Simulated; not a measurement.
# One crystal, many levels of theory: HfSeS (2H monolayer (Janus)), part 2 of 2

Wanted: a ladder of band gaps for HfSeS (2H monolayer (Janus)), from density functionals to G0W0.

Density functionals, hybrids and G0W0, plane waves, PAW. Known limits of the many-body steps: finite bands, screening cutoff and k mesh; no spin-orbit coupling in G0W0; screening cutoff under 40 eV in some runs; crude mesh.

So far. Step 5 (PBE0 on the 6×6×1 mesh): Over mesh and listed points the gap is 2.391 eV, from k = Γ to k = (0.500, 0.000, 0.000). The least direct gap found is 2.814 eV, at k = (0.500, 0.000, 0.000). PBE0 against HSE06: 2.391 − 1.703 = +0.688 eV, with the same mesh, files and cutoff, and both edges at the same k points. The program's warnings for this run: xc potential rough in thin density.

In doubt: masses and optical values from hybrid runs of this build are listed as unsure (step 7), which bears on the screening that GW takes from such a start.

### Step 7. G0W0@HSE06, 6×6×1 mesh, 207 empty bands, screening to 42 eV

This step: G0W0 on HSE06, plane waves, PAW.

File input.yaml:

```yaml
crystal:
  lattice:
    - [3.6118095784, 0.0, 0.0]
    - [-1.8059047892, 3.1279188485, 0.0]
    - [0.0, 0.0, 29.7]
  atoms:
    - { symbol: Hf, position: [0.3333333333, 0.6666666667, 0.5039189621] }
    - { symbol: S, position: [0.6666666667, 0.3333333333, 0.5545646135] }
    - { symbol: Se, position: [0.6666666667, 0.3333333333, 0.4454353865] }
  periodic: [true, true, false]
kpoints:
  mp_grid: { grid: [6, 6, 1] }
hamiltonian:
  xc: hse06
scf:
  occupations: { method: fixed }
gw:
  n_empty_bands: 207
  ecut_chi: 42.0
  qp_bands: [v2, c2]
  qp_kpoints: band_edges
  screening: { model: contour_deformation }
```

Launch:

```sh
$ dft run input.yaml --threads 8 --pin off --max-ram 13824MiB --backend cpu --events-out ev --progress --plain --runs-dir out
```

Numbers of over 12 decimals in the logs are rounded to 6 here.

The log of the run:

```text
[...]
Crystal: 3 atoms, lattice volume = 335.534 Å³
Basis set: ecut = 420 eV, 6435 PW (Γ)
Bands: 29, of which v1, the nominal top of the filled ones, is band 24 counted from 1 (23 counted from 0)
Symmetry: 6 space group operations
[...]
k-points: 7 of 36 (time reversal used)
[...]
SCF iter   1: F=—  HF=-22096.283405 eV  |F-HF|=—  |Δ(HF+E_count)|=         —  Δρ=1.88e-3  dr2=3.68e-2  ethr=1.77e-3  ⟨swp⟩=6.9  Hψ=884  notcnv=0
[...]
1    25     -4.2984    -9.6700    -3.8305   -14.1697  0.7632    -3.6116    -3.6292  root
     1    26     -2.3776   -10.3193    -3.4949   -14.6202  0.7889    -1.5456    -1.5717  root
[...]
6    23     -9.0237   -17.4571     2.4121   -14.9638  0.7302    -9.1053    -9.1050  root
     6    24     -7.7808   -18.0976     2.1359   -15.9098  0.7553    -7.8328    -7.8327  root
     6    25     -4.5096    -9.7300    -3.8440   -14.2341  0.7644    -3.8331    -3.8495  root
     6    26     -2.8421    -9.5760    -4.5253   -14.7705  0.7313    -2.2231    -2.1728  root
[key lines of the parts left out:]
Free energy (F): -22098.881534 eV
Fermi energy:    -7.191487 eV
```

Run time: 2.6 min. Hardware: 8 threads of Arm Neoverse V1, shared host; peak memory 5 GiB; 19 min of CPU time.

Numbers from this step:

```yaml
bands_summed: 231
plane_waves_in_the_screening_matrix: 181
g0w0_gap_over_the_corrected_points: 2.291 eV
k_of_the_valence_top: 0, 0, 0
k_of_the_conduction_bottom: 0, -0.5, 0
starting_gap_on_the_mesh: 1.703 eV
z_at_the_valence_top: 0.7720
z_at_the_conduction_bottom: 0.7806
least_direct_g0w0_gap_over_the_corrected_points: 2.759 eV
```

Over all 7 irreducible mesh points the G0W0 gap is 2.291 eV, from k = Γ to k = (0.000, -0.500, 0.000). The HSE06 gap of this run on the mesh is 1.703 eV. The two states that bound the G0W0 gap lie that far apart at the start, so the correction of the gap is 2.291 − 1.703 = +0.588 eV. G0W0@HSE06 against G0W0@PBE with 231 bands (a further run, in the table below): 2.291 − 1.802 = +0.489 eV, with the same mesh, files and cutoffs, and both edges at the same k points.

### Step 8. Gap and time by level

Each gap is the least one over the points named; times are wall times on shared hosts, not benchmarks. A G0W0 time includes the run's own self-consistent start. Runs with listed points see these and the mesh alone, so an edge that moves elsewhere is missed. Rows marked * are further runs, not shown as steps, whose inputs differ from the G0W0 step on the same start in the columns given; solver thresholds can differ too. Symmetry makes (0.500, 0.000, 0.000) and (0.000, -0.500, 0.000) one point.

| level | mesh | files, cutoff | bands summed, screening | points | gap (eV) | valence top | conduction bottom | least direct gap (eV) | time |
| --- | --- | --- | --- | --- | --- | --- | --- | --- | --- |
| PBE | 6×6×1 | soft_2 PAW, 420 eV | - | mesh and path | 0.981 | (0.100, 0.100, 0.000) | (0.400, 0.000, 0.000) | 1.292 | 2.9 s |
| PBE+SOC | 9×9×1 | soft_2 PAW, 420 eV | - | mesh and path | 0.909 | Γ | (0.400, 0.000, 0.000) | 1.203 | 23 s |
| HSE06 | 6×6×1 | soft_2 PAW, 420 eV | - | mesh and listed points | 1.703 | Γ | (0.500, 0.000, 0.000) | 2.120 | 57 s |
| PBE0 | 6×6×1 | soft_2 PAW, 420 eV | - | mesh and listed points | 2.391 | Γ | (0.500, 0.000, 0.000) | 2.814 | 56 s |
| G0W0@PBE* | 6×6×1 | soft_2 PAW, 420 eV | 97, 21 eV | all 7 irreducible mesh points | 1.782 | Γ | (0.000, -0.500, 0.000) | 2.251 | 13 s |
| G0W0@PBE* | 6×6×1 | soft_2 PAW, 420 eV | 231, 42 eV | all 7 irreducible mesh points | 1.802 | Γ | (0.000, -0.500, 0.000) | 2.242 | 39 s |
| G0W0@PBE | 6×6×1 | soft_2 PAW, 420 eV | 470, 70 eV | all 7 irreducible mesh points | 1.895 | Γ | (0.000, -0.500, 0.000) | 2.318 | 2.7 min |
| G0W0@PBE* | 6×6×1 | soft_2 PAW, 420 eV | 843, 105 eV | all 7 irreducible mesh points | 1.971 | Γ | (0.000, -0.500, 0.000) | 2.384 | 13 min |
| G0W0@PBE* | 9×9×1 | soft_2 PAW, 420 eV | 231, 42 eV | all 12 irreducible mesh points | 1.854 | Γ | (0.000, 0.444, 0.000) | 2.297 | 2.3 min |
| G0W0@PBE* | 3×3×1 | soft_2 PAW, 420 eV | 231, 42 eV | all 3 irreducible mesh points | 1.698 | Γ | (0.000, 0.333, 0.000) | 2.091 | 11 s |
| G0W0@HSE06 | 6×6×1 | soft_2 PAW, 420 eV | 231, 42 eV | all 7 irreducible mesh points | 2.291 | Γ | (0.000, -0.500, 0.000) | 2.759 | 2.6 min |

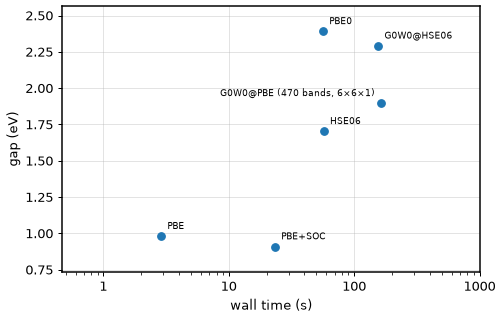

Gap against wall time for the runs shown as steps.

### Step 9. Results

```yaml
pbe_over_mesh_and_path: 0.981 eV
pbe_soc_over_mesh_and_path: 0.909 eV
hse06_over_mesh_and_listed_points: 1.703 eV
pbe0_over_mesh_and_listed_points: 2.391 eV
g0w0_pbe_470_bands_6x6x1_over_all_7_irreducible_mesh_points: 1.895 eV
g0w0_hse06_over_all_7_irreducible_mesh_points: 2.291 eV
known_limits: finite bands, screening cutoff and k mesh; no spin-orbit coupling in G0W0; screening cutoff under 40 eV in some runs; crude mesh
```

The rows run from 0.909 eV (PBE+SOC) to 2.391 eV (PBE0). They differ in mesh, bands and screening cutoff of G0W0 and the points over which the gap was sought as well as in level, so only pairs that share these are like for like. PBE0 against HSE06: 2.391 − 1.703 = +0.688 eV, with the same mesh, files and cutoff, and both edges at the same k points. G0W0@HSE06 against G0W0@PBE with 231 bands: 2.291 − 1.802 = +0.489 eV, with the same mesh, files and cutoffs, and both edges at the same k points. G0W0@PBE (470 bands, 6×6×1) moves the gap of its own start on the mesh by 1.895 − 1.015 = +0.880 eV, between the same two levels. Over mesh and path, PBE puts the valence top at k = (0.100, 0.100, 0.000) and conduction bottom at k = (0.400, 0.000, 0.000), where no G0W0 correction was computed. The G0W0 gap over the whole zone is therefore not known from this run; at its settings it can only be equal to or under the 1.895 eV found, and no correction is carried over from another point. For the start itself the gap is 0.981 eV over mesh and path and 1.015 eV on the mesh of the G0W0 run. G0W0@HSE06 moves the gap of its own start on the mesh by 2.291 − 1.703 = +0.588 eV, between the same two levels. Both edges that HSE06 shows over mesh and listed points lie at k points where levels were corrected. Levels at other points were not corrected, so a lower G0W0 gap elsewhere in the zone is not ruled out. What spin-orbit coupling does to the G0W0 levels was not computed, so no sum with the G0W0 gap is formed. For G0W0@PBE: from 97 bands and 21 eV to 843 bands and 105 eV the gap moves by 1.971 − 1.782 = +0.189 eV (rung by rung 1.782, 1.802, 1.895, 1.971 eV); bands and screening cutoff rise together, so their parts are not told apart. A line in one over the bands through the two highest rungs gives 1.971 + (1.971 − 1.895) × 470 / (843 − 470) = 2.067 eV, and through the pair below 1.895 + (1.895 − 1.802) × 231 / (470 − 231) = 1.985 eV. The two differ by 0.082 eV, not under the 0.030 eV asked, so the law does not hold well over these rungs and the limit is not known. The other G0W0 rows are shown at one basis each (231 bands), so their distance from the limit is not known here. With the 9×9×1 mesh in place of the 6×6×1 mesh and all else as in the G0W0@PBE row with 231 bands, the gap differs by 1.854 − 1.802 = +0.052 eV, and that of the start by 0.986 − 1.015 = −0.029 eV; an edge lies at another k point, so this need not be the shift of one pair of states. With the 3×3×1 mesh in place of the 6×6×1 mesh and all else as in the G0W0@PBE row with 231 bands, the gap differs by 1.698 − 1.802 = −0.104 eV, and that of the start by 1.096 − 1.015 = +0.081 eV; an edge lies at another k point, so this need not be the shift of one pair of states. The G0W0 runs are scalar-relativistic. G0W0 is shown with one set of atomic data (soft_2 PAW), so the error from the files is not known here. A screening cutoff under 40 eV is crude: G0W0@PBE with 97 bands at 21 eV. The 3×3×1 mesh is crude for this cell: the images of its supercell lie only 11 Å apart.

[Paths, hosts, dates, memory and timing lines, banners, echoed tables and standing remarks are left out of the program output.]

[Logs are printed without paths, hosts, clocks, repeated set-up lines and the standing remarks that a program may print on its own settings, such as how far it seeks lower states.]

[Runs of the session that timed out or met a known fault of the program may be left out.]

[Cells called generated may have been cut or substituted from an entry of the Crystallography Open Database or the Materials Project.]

[Hosts, paths, dates, database ids (printed as entryN), source tags and the programs' standing remarks are cut or masked in the printed files.]
